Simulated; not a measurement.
# Ge3As2: a trial structure relaxed, part 2 of 3

Aim: relax Ge3As2 from this start, anti-corundum type (R-3c, No. 167), and see where it ends.

DFT PBE, scalar-relativistic, plane waves, PAW. The steps go on from the part before.

## Step 3: Coarse relaxation

input.yaml: that of step 2 with these lines changed.

```diff
@@ -19,3 +19,3 @@
 kpoints:
-  mp_grid: { grid: [6, 6, 6] }
+  mp_grid: { grid: [3, 3, 3] }
 hamiltonian:
@@ -29 +29,6 @@
   eigenvalues: true
+relax:
+  adjacent_minimum: "off"
+  f_tol: 0.04
+  max_steps: 70
+  cell: { stress_tol: 0.4 }
```

Launch:

```
$ dft run input.yaml --threads 1 --pin off --max-ram 2560MiB --backend cpu --events-out ev --progress --plain --runs-dir out
```

Standard output:

```text
Warning: RAYON_NUM_THREADS=1 ignored (pool sized by the plan → 1); use --threads N
Engine: dft, aarch64-unknown-linux-gnu
Pseudopotentials: kind: paw
Pseudopotential: Ge, paw, valence charge 14, recommended cutoff 420 eV (normal), Ge.paw
Pseudopotential: As, paw, valence charge 15, recommended cutoff 420 eV (normal), As.paw
Functional definition: PBE
  parameter kappa = 0.804
  parameter beta = 0.06672455060314922
  exchange = pbe_x(kappa = kappa, mu = beta*pi^2/3)
  correlation = pbe_c(beta = beta)
Crystal: 10 atoms, lattice volume = 193.076 Å³
Basis set: ecut = 420 eV, 3805 PW (Γ), exchange–correlation on 96×96×96 points (8 copies of the dense FFT grid, shifted against one another)
Bands: 87, of which v1, the nominal top of the filled ones, is band 72 counted from 1 (71 counted from 0)
Symmetry: 12 space group operations
Space group: R-3c (ITA 167), of the structure as read, at distance tolerance 5.8e-5 Å
k-points: 6 of 27
Non-local potential: Ge, projectors of the file, l = 0: 2, l = 1: 2, l = 2: 3, l = 3: 1
Non-local potential: As, projectors of the file, l = 0: 2, l = 1: 2, l = 2: 3, l = 3: 1
PAW form: soft (Blöchl's): semilocal exchange-correlation on the pseudo side does not see the compensation charge
PAW one-centre angular grid: Ge, 590 points (default); XC on 64 Gauss nodes
PAW one-centre angular grid: As, 590 points (default); XC on 64 Gauss nodes
Initial density: superposition of atomic densities (neutral atoms: chi_scale 0, normalization atom), corrected by the library's trained network
Initial wavefunctions: pseudopotential atomic-orbital guess
Functional: x = pbe(κ = 0.804, μ = 0.2195149727645171), c = pbe(β = 0.06672455060314922)
SCF iter   1: F=—  HF=-45189.102562 eV  |F-HF|=—  |Δ(HF+E_count)|=         —  Δρ=2.49e-3  dr2=1.66e-2  ethr=1.77e-3  ⟨swp⟩=5.5  Hψ=1822  notcnv=0
preconditioner: auto → LDOS  [metal: Δε(μ)=0.025 eV  Ē_g=20.171 eV  σ=0.100 eV  W_gap=0.14  n_scr=58 (ndim 8)  ℏωp=27.3 eV  f_vac=0.013  D(μ)=7.85/eV (n_scr^D=58)  β→1.0]
SCF iter   2: F=—  HF=-45189.098806 eV  |F-HF|=—  |Δ(HF+E_count)|=   3.76e-3  Δρ=1.02e-3  dr2=2.41e-3  ethr=1.15e-5  ⟨swp⟩=2.8  Hψ=1011  notcnv=0  defer=7
SCF iter   3: F=—  HF=-45189.098592 eV  |F-HF|=—  |Δ(HF+E_count)|=   2.14e-4  Δρ=5.33e-4  dr2=1.06e-3  ethr=1.67e-6  ⟨swp⟩=2.0  Hψ=909  notcnv=0  defer=7
SCF iter   4: F=—  HF=-45189.098179 eV  |F-HF|=—  |Δ(HF+E_count)|=   4.13e-4  Δρ=1.53e-4  dr2=8.99e-5  ethr=7.34e-7  ⟨swp⟩=2.0  Hψ=787  notcnv=0  defer=7
SCF iter   5: F=—  HF=-45189.098184 eV  |F-HF|=—  |Δ(HF+E_count)|=   4.70e-6  Δρ=5.44e-5  dr2=3.56e-6  ethr=6.25e-8  ⟨swp⟩=3.0  Hψ=949  notcnv=0  defer=7
SCF iter   6: F=—  HF=-45189.098182 eV  |F-HF|=—  |Δ(HF+E_count)|=   1.58e-6  Δρ=1.20e-5  dr2=3.91e-7  ethr=2.47e-9  ⟨swp⟩=2.0  Hψ=787  notcnv=0  defer=7
SCF iter   7: F=-45189.098182 eV  HF=-45189.098182 eV  |F-HF|=2.48e-8  |Δ(HF+E_count)|=   3.54e-8  Δρ=3.42e-6  dr2=2.68e-8  ethr=6.94e-11  ⟨swp⟩=8.3  Hψ=2153  notcnv=0
SCF 1 converged in 7 iterations: F = -45189.098182 eV  dr2 = 2.68e-8
relax step   1: F+E_penalty+E_count = -45189.09818208 eV  Δ(F+E_penalty+E_count) = +0.000e0 eV  max|allowed force component| = 4.637e-1 eV/Å  Δτ_max = 0.0000 Å  P = +17.170 GPa  Ω = 193.076 Å³  (7 SCF iters, dr2 threshold 1.00e-7 eV, accepted)
Crystal: 10 atoms, lattice volume = 220.269 Å³
Basis set: ecut = 420 eV, 4261 PW (Γ), exchange–correlation on 96×96×96 points (8 copies of the dense FFT grid, shifted against one another)
Initial density: handed on by an earlier stage of this run
Initial wavefunctions: those handed on with the density
iter 1 solved again at ethr=2.39e-5 eV; its pass at ethr=3.10e-3 eV (dr2=3.43e-2 eV) is discarded
SCF iter   1: F=—  HF=-45190.971482 eV  |F-HF|=—  |Δ(HF+E_count)|=         —  Δρ=4.49e-3  dr2=3.44e-2  ethr=2.39e-5  ⟨swp⟩=2.2  Hψ=2742  notcnv=0
preconditioner: auto → LDOS  [insulator: Δε(μ)=0.161 eV  Ē_g=19.702 eV  σ=0.100 eV  W_gap=0.68  n_scr=58 (ndim 8)  ℏωp=25.5 eV  f_vac=0.030  D(μ)=5.28/eV (n_scr^D=32)  ε∞_Penn≈2.7  β→1.0]
SCF iter   2: F=—  HF=-45190.976417 eV  |F-HF|=—  |Δ(HF+E_count)|=   4.94e-3  Δρ=1.02e-3  dr2=3.08e-3  ethr=2.39e-5  ⟨swp⟩=2.0  Hψ=707  notcnv=0
SCF iter   3: F=—  HF=-45190.976487 eV  |F-HF|=—  |Δ(HF+E_count)|=   6.96e-5  Δρ=5.16e-4  dr2=9.54e-4  ethr=2.14e-6  ⟨swp⟩=2.0  Hψ=955  notcnv=0
SCF iter   4: F=—  HF=-45190.976190 eV  |F-HF|=—  |Δ(HF+E_count)|=   2.97e-4  Δρ=1.94e-4  dr2=1.02e-4  ethr=6.62e-7  ⟨swp⟩=2.0  Hψ=953  notcnv=0
SCF iter   5: F=—  HF=-45190.976191 eV  |F-HF|=—  |Δ(HF+E_count)|=   1.09e-6  Δρ=5.46e-5  dr2=8.14e-6  ethr=7.05e-8  ⟨swp⟩=3.0  Hψ=974  notcnv=0
SCF iter   6: F=-45190.976193 eV  HF=-45190.976193 eV  |F-HF|=1.78e-7  |Δ(HF+E_count)|=   1.97e-6  Δρ=1.74e-5  dr2=8.00e-7  ethr=6.94e-10  ⟨swp⟩=3.8  Hψ=2253  notcnv=0
SCF 2 converged in 6 iterations: F = -45190.976193 eV  dr2 = 8.00e-7
relax step   2: F+E_penalty+E_count = -45190.97619299 eV  Δ(F+E_penalty+E_count) = -1.878e0 eV  max|allowed force component| = 5.337e-1 eV/Å  Δτ_max = 0.0351 Å  P = +5.122 GPa  Ω = 220.269 Å³  energy of the carried Pulay correction = -5.008e-3 eV  (6 SCF iters, dr2 threshold 1.00e-6 eV, accepted)
Crystal: 10 atoms, lattice volume = 235.828 Å³
Basis set: ecut = 420 eV, 4599 PW (Γ), exchange–correlation on 96×96×96 points (8 copies of the dense FFT grid, shifted against one another)
iter 1 solved again at ethr=7.48e-5 eV; its pass at ethr=3.10e-3 eV (dr2=1.08e-1 eV) is discarded
SCF iter   1: F=—  HF=-45191.576701 eV  |F-HF|=—  |Δ(HF+E_count)|=         —  Δρ=7.67e-3  dr2=1.13e-1  ethr=7.48e-5  ⟨swp⟩=2.0  Hψ=2904  notcnv=0
preconditioner: auto → LDOS  [insulator: Δε(μ)=0.176 eV  Ē_g=19.533 eV  σ=0.100 eV  W_gap=0.62  n_scr=58 (ndim 8)  ℏωp=24.7 eV  f_vac=0.059  D(μ)=4.23/eV (n_scr^D=20)  ε∞_Penn≈2.6  β→1.0]
SCF iter   2: F=—  HF=-45191.573936 eV  |F-HF|=—  |Δ(HF+E_count)|=   2.76e-3  Δρ=3.18e-3  dr2=5.27e-2  ethr=7.48e-5  ⟨swp⟩=3.0  Hψ=1076  notcnv=0
SCF iter   3: F=—  HF=-45191.560488 eV  |F-HF|=—  |Δ(HF+E_count)|=   1.34e-2  Δρ=1.02e-3  dr2=6.07e-3  ethr=3.66e-5  ⟨swp⟩=2.7  Hψ=1040  notcnv=0
SCF iter   4: F=—  HF=-45191.558933 eV  |F-HF|=—  |Δ(HF+E_count)|=   1.56e-3  Δρ=2.50e-4  dr2=2.74e-4  ethr=4.22e-6  ⟨swp⟩=2.0  Hψ=622  notcnv=0
SCF iter   5: F=—  HF=-45191.558870 eV  |F-HF|=—  |Δ(HF+E_count)|=   6.31e-5  Δρ=7.35e-5  dr2=1.49e-5  ethr=1.90e-7  ⟨swp⟩=2.0  Hψ=952  notcnv=0
SCF iter   6: F=—  HF=-45191.558860 eV  |F-HF|=—  |Δ(HF+E_count)|=   9.77e-6  Δρ=2.25e-5  dr2=1.14e-6  ethr=1.04e-8  ⟨swp⟩=2.0  Hψ=955  notcnv=0
SCF iter   7: F=-45191.558861 eV  HF=-45191.558861 eV  |F-HF|=1.79e-8  |Δ(HF+E_count)|=   1.39e-6  Δρ=5.78e-6  dr2=7.33e-8  ethr=6.94e-10  ⟨swp⟩=6.0  Hψ=2229  notcnv=0
SCF 3 converged in 7 iterations: F = -45191.558861 eV  dr2 = 7.33e-8
relax step   3: F+E_penalty+E_count = -45191.55886149 eV  Δ(F+E_penalty+E_count) = -5.827e-1 eV  max|allowed force component| = 1.268e-1 eV/Å  Δτ_max = 0.1947 Å  P = +0.686 GPa  Ω = 235.828 Å³  energy of the carried Pulay correction = -7.590e-3 eV  (7 SCF iters, dr2 threshold 1.00e-6 eV, accepted)
[... 10 lines left out ...]
relax step   4: F+E_penalty+E_count = -45191.58373056 eV  Δ(F+E_penalty+E_count) = -2.487e-2 eV  max|allowed force component| = 1.009e-1 eV/Å  Δτ_max = 0.0383 Å  P = +0.072 GPa  Ω = 238.360 Å³  energy of the carried Pulay correction = -7.993e-3 eV  (5 SCF iters, dr2 threshold 1.00e-6 eV, accepted)
[... 10 lines left out ...]
relax step   5: F+E_penalty+E_count = -45191.61278005 eV  Δ(F+E_penalty+E_count) = -2.905e-2 eV  max|allowed force component| = 5.470e-2 eV/Å  Δτ_max = 0.0062 Å  P = +0.173 GPa  Ω = 238.095 Å³  energy of the carried Pulay correction = -7.951e-3 eV  (5 SCF iters, dr2 threshold 7.05e-7 eV, accepted)
[... 11 lines left out ...]
relax step   6: F+E_penalty+E_count = -45191.61279060 eV  Δ(F+E_penalty+E_count) = -1.055e-5 eV  max|allowed force component| = 8.298e-2 eV/Å  Δτ_max = 0.0076 Å  P = -0.018 GPa  Ω = 238.629 Å³  energy of the carried Pulay correction = -8.036e-3 eV  (6 SCF iters, dr2 threshold 1.87e-7 eV, accepted)
[... 11 lines left out ...]
relax step   7: F+E_penalty+E_count = -45191.62004254 eV  Δ(F+E_penalty+E_count) = -7.252e-3 eV  max|allowed force component| = 3.301e-3 eV/Å  Δτ_max = 0.0114 Å  P = -0.022 GPa  Ω = 238.630 Å³  energy of the carried Pulay correction = -8.036e-3 eV  (6 SCF iters, dr2 threshold 4.30e-7 eV, accepted)
Initial wavefunctions: pseudopotential atomic-orbital guess (no wavefunctions were taken with the density)
iter 1 solved again at ethr=1.19e-6 eV; its pass at ethr=3.10e-3 eV (dr2=1.72e-3 eV) is discarded
SCF iter   1: F=—  HF=-45191.373088 eV  |F-HF|=—  |Δ(HF+E_count)|=         —  Δρ=3.47e-3  dr2=1.59e-3  ethr=1.19e-6  ⟨swp⟩=2.0  Hψ=2757  notcnv=0
preconditioner: auto → LDOS  [insulator: Δε(μ)=0.245 eV  Ē_g=19.437 eV  σ=0.100 eV  W_gap=0.54  n_scr=58 (ndim 8)  ℏωp=24.5 eV  f_vac=0.054  D(μ)=3.09/eV (n_scr^D=14)  ε∞_Penn≈2.6  β→1.0]
SCF iter   2: F=—  HF=-45191.653234 eV  |F-HF|=—  |Δ(HF+E_count)|=   2.80e-1  Δρ=4.99e-4  dr2=1.69e-3  ethr=1.10e-6  ⟨swp⟩=3.0  Hψ=878  notcnv=0
SCF iter   3: F=—  HF=-45191.650237 eV  |F-HF|=—  |Δ(HF+E_count)|=   3.00e-3  Δρ=3.60e-4  dr2=1.30e-4  ethr=1.10e-6  ⟨swp⟩=2.0  Hψ=832  notcnv=0
SCF iter   4: F=—  HF=-45191.652519 eV  |F-HF|=—  |Δ(HF+E_count)|=   2.28e-3  Δρ=1.09e-4  dr2=3.20e-5  ethr=9.01e-8  ⟨swp⟩=2.0  Hψ=830  notcnv=0
SCF iter   5: F=—  HF=-45191.652661 eV  |F-HF|=—  |Δ(HF+E_count)|=   1.42e-4  Δρ=2.20e-5  dr2=1.51e-6  ethr=2.22e-8  ⟨swp⟩=2.0  Hψ=832  notcnv=0
SCF iter   6: F=—  HF=-45191.652615 eV  |F-HF|=—  |Δ(HF+E_count)|=   4.55e-5  Δρ=6.72e-6  dr2=1.32e-7  ethr=1.05e-9  ⟨swp⟩=2.0  Hψ=832  notcnv=0
SCF iter   7: F=—  HF=-45191.652615 eV  |F-HF|=—  |Δ(HF+E_count)|=   9.76e-9  Δρ=2.23e-6  dr2=1.76e-8  ethr=9.15e-11  ⟨swp⟩=2.0  Hψ=952  notcnv=0
SCF iter   8: F=-45191.652615 eV  HF=-45191.652615 eV  |F-HF|=1.15e-9  |Δ(HF+E_count)|=   8.34e-9  Δρ=6.01e-7  dr2=1.10e-9  ethr=4.44e-12  ⟨swp⟩=4.0  Hψ=1629  notcnv=0
SCF 8 converged in 8 iterations: F = -45191.652615 eV  dr2 = 1.10e-9
relax step   8: F+E_penalty+E_count = -45191.65261536 eV  Δ(F+E_penalty+E_count) = -3.257e-2 eV  max|allowed force component| = 4.030e-3 eV/Å  Δτ_max = 0.0000 Å  P = +0.263 GPa  Ω = 238.630 Å³  stress off target by 3.38e-1 GPa  SCF on the basis re-selected at this cell (its energy is not comparable with the rows above)  (8 SCF iters)
basis re-selected at this cell: Δ(F+E_penalty+E_count) = -3.257e-2 eV, ΔP = +0.285 GPa vs the last step (what re-selecting the basis moved, of the pressure what is left beyond the Pulay correction that the steps carried, after the strain that the cell walked since its last selection, with what the two solves' SCF thresholds leave and, on support functions, any second-order correction that the steps lacked; it is no measure of the basis error at this ecutwfc). This SCF's stress stands 3.38e-1 GPa from its target on what of the cell is left free (relax.cell.stress_tol is 4.00e-1 GPa) and its largest allowed force component is 4.03e-3 eV/Å (relax.f_tol is 4.00e-2 eV/Å): within both
SCF converged after 8 iterations
Free energy (F): -45191.652615 eV
Harris-Foulkes:  -45191.652615 eV  (|F-HF|=1.15e-9)
Internal energy: -45191.636956 eV  (E = F + TS)
E sigma→0 (E₀):  -45191.644786 eV
Entropy (-TS):   -0.015659 eV (-1.566 meV/atom)
Fermi energy:    8.400370 eV
--- Per-component energies (eV) ---
  E_band       = -1954.939795
  E_kinetic    = 1066.209751
  E_local      = -22260.865554  (includes V_loc(G=0)·N_el)
  E_nonlocal   = -194.984411
  E_hartree    = 10516.909610
  E_xc         = -767.000573
  E_vxc        = -698.956435  (∫ρ·V_xc dr)
  E_paw        = -19432.919494  (= ΣΔE_a)
  E_vpaw       = -900.166978  (= ΣTr[D̂ρ^β])
  E_aug_tail   = 0.001758  (compensation charges beyond the density's cutoff)
  E_ewald      = -14118.988043
  E_smearing   = -0.015659  (= −TS)
  E_closure    = -0.000000  (closes the sum)
  Σ components = -45191.652615   (vs F -45191.652615, Δ=0.00e0)
--- Forces (eV/Å), atoms counted from 1 ---
  atom   1  Ge    -0.00270762     0.00000000    -0.00000000
  atom   2  Ge     0.00135381    -0.00234487    -0.00000000
  atom   3  Ge     0.00135381     0.00234487     0.00000000
  atom   4  Ge     0.00270762     0.00000000    -0.00000000
  atom   5  Ge    -0.00135381     0.00234487     0.00000000
  atom   6  Ge    -0.00135381    -0.00234487    -0.00000000
  atom   7  As     0.00000000     0.00000000    -0.00403010
  atom   8  As     0.00000000    -0.00000000     0.00403010
  atom   9  As    -0.00000000    -0.00000000     0.00403010
  atom  10  As    -0.00000000     0.00000000    -0.00403010
  max |Σ_I F_I| component: 1.06e-17 eV/Å
--- Stress (GPa, compression-positive) ---
        0.338012       0.000000      -0.000000
        0.000000       0.338012       0.000000
       -0.000000       0.000000       0.112564
  P = ⅓ Tr σ = 0.2629 GPa (2.629 kbar)
--- Band table (eV; the first three rows and the last of 6) ---
  k-point 0: bands = ["-27.4107", "-27.4107", "-27.4106", "-27.4106", "-27.4106", "-27.4106", "-27.4103", "-27.4103", "-27.4097", "-27.4095", "-27.4089", "-27.4086", "-27.4053", "-27.4053", "-27.4052", "-27.4052", "-27.4051", "-27.4051", "-27.4049", "-27.4049", "-16.3887", "-16.3845", "-16.3827", "-16.3827", "-16.3797", "-16.3796", "-16.3796", "-16.3737", "-16.3639", "-16.3639", "-16.3627", "-16.3627", "-16.3609", "-16.3597", "-16.3597", "-16.3557", "-16.3557", "-16.3546", "-16.3510", "-16.3501", "-16.3501", "-16.3483", "-16.3460", "-16.3451", "-16.3451", "-16.3444", "-16.3444", "-16.3417", "-16.3417", "-16.3415", "-4.9781", "-2.8396", "-2.8307", "-2.1763", "-0.7131", "-0.2081", "-0.2081", "0.8615", "0.8615", "2.8339", "3.3167", "3.3167", "4.5861", "4.5861", "4.6279", "4.6463", "6.4253", "6.7515", "6.7515", "8.7449", "8.7449", "9.0934", "9.9188", "9.9188", "10.2641", "10.2641", "11.0579", "11.1656", "11.1656", "11.2318", "11.2318", "11.4293", "12.1757", "12.1759", "12.2248", "13.2553", "13.2553"]
  k-point 1: bands = ["-27.4108", "-27.4108", "-27.4107", "-27.4106", "-27.4105", "-27.4105", "-27.4105", "-27.4104", "-27.4096", "-27.4095", "-27.4089", "-27.4087", "-27.4054", "-27.4054", "-27.4053", "-27.4052", "-27.4050", "-27.4050", "-27.4049", "-27.4049", "-16.3872", "-16.3847", "-16.3839", "-16.3824", "-16.3819", "-16.3799", "-16.3786", "-16.3762", "-16.3640", "-16.3634", "-16.3616", "-16.3613", "-16.3602", "-16.3597", "-16.3584", "-16.3580", "-16.3555", "-16.3530", "-16.3504", "-16.3498", "-16.3498", "-16.3461", "-16.3459", "-16.3458", "-16.3453", "-16.3451", "-16.3445", "-16.3445", "-16.3415", "-16.3414", "-4.5861", "-3.5738", "-2.8410", "-2.5371", "-0.3152", "0.0413", "0.4447", "0.4834", "0.5745", "2.2836", "3.8151", "4.1495", "4.3723", "5.1846", "5.5945", "5.6521", "6.1038", "6.1551", "6.9763", "7.4891", "7.7540", "8.2734", "8.8900", "9.0841", "9.6119", "10.2063", "10.3458", "10.5868", "10.8599", "10.9140", "11.9797", "12.1888", "12.4266", "12.4332", "12.8902", "13.1537", "13.2906"]
  k-point 2: bands = ["-27.4108", "-27.4107", "-27.4107", "-27.4106", "-27.4105", "-27.4105", "-27.4104", "-27.4104", "-27.4096", "-27.4096", "-27.4088", "-27.4087", "-27.4054", "-27.4054", "-27.4053", "-27.4052", "-27.4050", "-27.4050", "-27.4049", "-27.4049", "-16.3867", "-16.3842", "-16.3839", "-16.3821", "-16.3811", "-16.3806", "-16.3793", "-16.3760", "-16.3638", "-16.3633", "-16.3615", "-16.3614", "-16.3608", "-16.3584", "-16.3575", "-16.3570", "-16.3555", "-16.3536", "-16.3502", "-16.3500", "-16.3492", "-16.3470", "-16.3461", "-16.3457", "-16.3454", "-16.3447", "-16.3445", "-16.3444", "-16.3441", "-16.3417", "-4.5032", "-3.3476", "-3.0839", "-2.8146", "-0.5341", "-0.4041", "0.5698", "1.1334", "1.4684", "2.0172", "3.8139", "3.8967", "4.6088", "4.7934", "5.3728", "5.4776", "5.8703", "6.3453", "7.1011", "7.5629", "7.6124", "8.1735", "9.1534", "9.4073", "9.5769", "10.1065", "10.3325", "10.5513", "10.8528", "11.2165", "11.4465", "11.8922", "12.0740", "12.3305", "12.5530", "13.0992", "13.3431"]
  k-point 5: bands = ["-27.4108", "-27.4108", "-27.4107", "-27.4106", "-27.4105", "-27.4105", "-27.4104", "-27.4103", "-27.4096", "-27.4096", "-27.4088", "-27.4088", "-27.4054", "-27.4053", "-27.4053", "-27.4053", "-27.4050", "-27.4050", "-27.4050", "-27.4049", "-16.3851", "-16.3839", "-16.3836", "-16.3823", "-16.3818", "-16.3805", "-16.3786", "-16.3782", "-16.3633", "-16.3626", "-16.3612", "-16.3602", "-16.3600", "-16.3586", "-16.3582", "-16.3559", "-16.3550", "-16.3549", "-16.3500", "-16.3496", "-16.3491", "-16.3473", "-16.3464", "-16.3460", "-16.3457", "-16.3448", "-16.3447", "-16.3445", "-16.3444", "-16.3437", "-4.0802", "-3.9756", "-3.0850", "-2.8082", "-0.4244", "0.2098", "0.4603", "0.8907", "1.0729", "1.8040", "4.0864", "4.5984", "4.8184", "5.0913", "5.5062", "5.6666", "5.8427", "6.2417", "6.6467", "6.9847", "7.8186", "8.0240", "8.6352", "8.8757", "9.0590", "10.0528", "10.4041", "10.4284", "10.6059", "11.0521", "11.3814", "11.9107", "12.2029", "12.5994", "13.0833", "13.3157", "13.4148"]
--- Relaxed structure (7 steps of the walk, 7 accepted, 1 SCFs on fresh bases) ---
  F+E_penalty+E_count = -45191.65261536 eV   max|allowed force component| = 4.030e-3 eV/Å   (the final SCF, on the basis selected at the relaxed cell)
  cell:  # Å, volume = 238.6300 Å³
    - [3.426124494414635, 1.9780738991102842, 5.868512964714486]
    - [-3.426124494414635, 1.9780738991102842, 5.868512964714486]
    - [6.295041428797777e-33, -3.9561477982720965, 5.868512964697118]
  atoms:
    - { symbol: Ge, position: [0.014918728557362537, 0.48508127144263746, 0.75] }
    - { symbol: Ge, position: [0.75, 0.014918728557362537, 0.48508127144263746] }
    - { symbol: Ge, position: [0.48508127144263746, 0.7499999999999999, 0.014918728557362593] }
    - { symbol: Ge, position: [0.9850812714426375, 0.5149187285573625, 0.25] }
    - { symbol: Ge, position: [0.2499999999999999, 0.9850812714426374, 0.5149187285573625] }
    - { symbol: Ge, position: [0.5149187285573626, 0.2500000000000001, 0.9850812714426376] }
    - { symbol: As, position: [0.8642793148456167, 0.8642793148456167, 0.8642793148456166] }
    - { symbol: As, position: [0.6357206851543835, 0.6357206851543835, 0.6357206851543835] }
    - { symbol: As, position: [0.13572068515438335, 0.13572068515438335, 0.13572068515438337] }
    - { symbol: As, position: [0.36427931484561665, 0.36427931484561665, 0.3642793148456167] }
```

Run time: 72 s. Hardware: 1 thread of Arm Neoverse V1, shared host; peak memory 0.54 GiB.

Step by step:

| step | energy from step 1 (eV/cell) | largest force component (eV/Å) | pressure (GPa) | volume (Å³) |
| --- | --- | --- | --- | --- |
| 1 | 0.0000 | 0.4637 | 17.17 | 193.08 |
| 2 | -1.8780 | 0.5337 | 5.12 | 220.27 |
| 3 | -2.4607 | 0.1268 | 0.69 | 235.83 |
| 4 | -2.4855 | 0.1009 | 0.07 | 238.36 |
| 5 | -2.5146 | 0.0547 | 0.17 | 238.10 |
| 6 | -2.5146 | 0.0830 | -0.02 | 238.63 |
| 7 | -2.5219 | 0.0033 | -0.02 | 238.63 |
| 8 | -2.5544 | 0.0040 | 0.26 | 238.63 |

Step 1 is the start. Step 8 repeats the geometry before it on a plane-wave basis chosen anew for that cell, so its energy need not be comparable with the rows above.

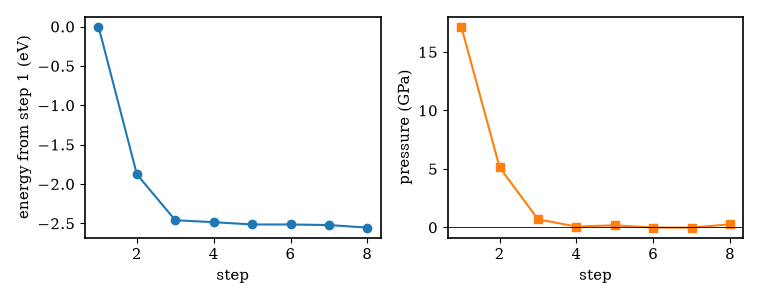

Energy and pressure along the relaxation.

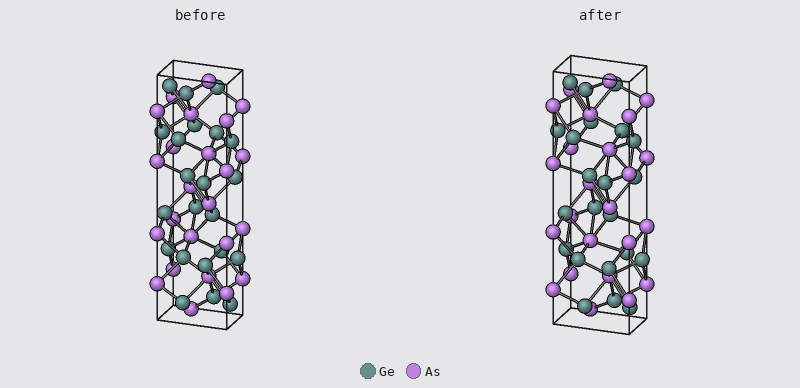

The structure before (left) and after (right) the relaxation, drawn at the same scale.

Lengths and angles in the start's conventional setting:

|  | before | after | change |
| --- | --- | --- | --- |
| a (Å) | 6.257 | 6.852 | +9.5 % |
| b (Å) | 6.257 | 6.852 | +9.5 % |
| c (Å) | 17.083 | 17.606 | +3.1 % |
| volume (Å³/atom) | 19.31 | 23.86 | +23.6 % |
| shortest distance (Å) | 2.438 | 2.710 | +11.1 % |
| space group (0.01 Å) | R-3c | R-3c | same |

The run keeps the 12 symmetry operations of the start, so it could not have lowered the symmetry.

(Part 2 of 3 ends here.)
